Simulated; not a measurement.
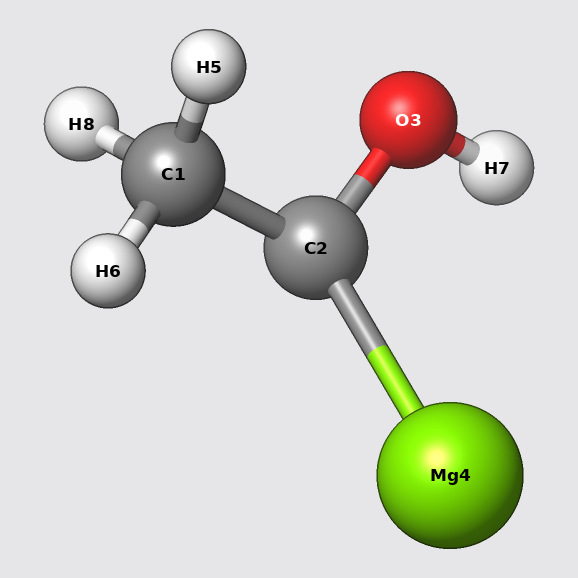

Atoms carry their numbers in the input. The geometry was computed by an optimisation with PBE-D4/def2-SVP. No frequency run is at hand to confirm it as a minimum.

**How are the neighbours of atom 1 arranged?**

C1 has 4 neighbours (C2 at 1.50, H5 at 1.11, H6 at 1.11, H8 at 1.12 Å); the arrangement is tetrahedral.

**What is the geometry at O3?**

O3 has 2 neighbours (C2 at 1.35, H7 at 0.98 Å); the arrangement is bent.

**Which bond is the longest?**

C2–Mg4, 2.363 Å.

Cost: the calculation behind this (8 atoms in its input) needed 38 s of wall time on 2 threads of Arm Neoverse V1. The host was shared, and the program was a development build.
